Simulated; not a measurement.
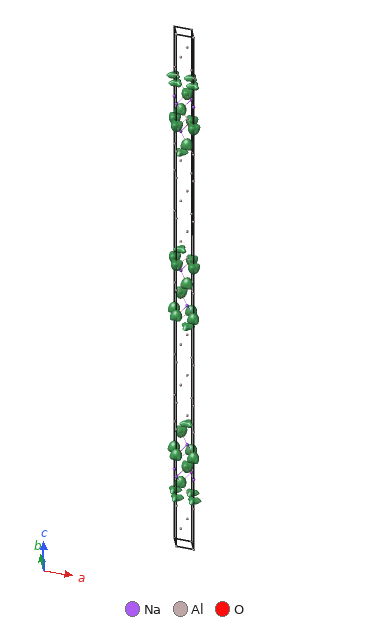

NaAl₅O₂. Isosurface of the ELF at 0.7 (green), seen at an oblique angle. Core shells and regions of very low density are left out. Sticks mark near contacts.

Space group R-3m (the run itself found C2/m); a generated structure, not necessarily the stable one; computed pressure about −4 GPa in this cell.

Method: DFT r2SCAN, scalar-relativistic, plane waves, PAW.

In a PAW calculation such maps are meaningful between the atoms, not at the nuclei.

```
CELL_PARAMETERS angstrom
2.51051 1.44976 0.00392
-2.51051 1.44976 -0.00392
-0.16466 0.00000 87.06236
ATOMIC_POSITIONS crystal
Na 0.66667 0.33333 0.19737
Na 0.33333 0.66667 0.53070
Na 0.00000 0.00000 0.86403
Na 0.99990 0.00010 0.13578
Na 0.66657 0.33343 0.46911
Na 0.33324 0.66676 0.80244
Al 0.99971 0.00029 0.22856
Al 0.66638 0.33362 0.56189
Al 0.33304 0.66696 0.89523
Al 0.33329 0.66671 0.16657
Al 0.99995 0.00005 0.49990
Al 0.66662 0.33338 0.83324
Al 0.66686 0.33314 0.10458
Al 0.33353 0.66647 0.43792
Al 0.00019 0.99981 0.77125
Al 0.66661 0.33339 0.25415
Al 0.33328 0.66672 0.58748
Al 0.99994 0.00006 0.92082
Al 0.99996 0.00004 0.07899
Al 0.66663 0.33337 0.41232
Al 0.33330 0.66670 0.74566
Al 0.33354 0.66646 0.02624
Al 0.00020 0.99980 0.35958
Al 0.66687 0.33313 0.69291
Al 0.99995 0.00005 0.99990
Al 0.66662 0.33338 0.33324
Al 0.33329 0.66671 0.66657
Al 0.33304 0.66696 0.30690
Al 0.99970 0.00030 0.64023
Al 0.66637 0.33363 0.97357
Al 0.99963 0.00037 0.28050
Al 0.66629 0.33371 0.61383
Al 0.33296 0.66704 0.94717
Al 0.66694 0.33306 0.05264
Al 0.33361 0.66639 0.38598
Al 0.00028 0.99972 0.71931
O 0.33317 0.66683 0.21665
O 0.99984 0.00016 0.54998
O 0.66650 0.33350 0.88331
O 0.00024 0.99976 0.17819
O 0.66691 0.33309 0.51152
O 0.33357 0.66643 0.84486
O 0.66633 0.33367 0.15495
O 0.33300 0.66700 0.48828
O 0.99966 0.00034 0.82162
O 0.33340 0.66660 0.11650
O 0.00007 0.99993 0.44983
O 0.66674 0.33326 0.78316
```

### Describe the localisation domains.

The surface consists of twelve regions on O in which the atom's valence shell and bonds are merged and six pockets between the atoms, centred on no nucleus (multi-centre or interstitial), counted in one cell of 48 atoms. Any copies at cell faces, edges or corners count once. Along the contacts the grid gives the following. Al–O (1.95 Å): the ELF peaks at about 0.85 in the valence shell of O, 0.7 Å from its nucleus, and is about 0.80 at the midpoint. Na–O (2.36 Å): the ELF peaks at about 0.85 in the valence shell of O, 0.6 Å from its nucleus, and is about 0.10 at the midpoint (no shared electron pair shows on this line).

Time and hardware: the r2SCAN single point behind this (16 atoms in its input) took 2.4 min on one thread of Intel Xeon 6975P-C (Granite Rapids), with a peak memory of 1.9 GiB. The command was `dft run input.yaml --threads 1 --pin off --max-ram 2560MiB --backend cpu --events-out ev --progress --plain --runs-dir out`. The host was shared with other jobs. The program was a development build.
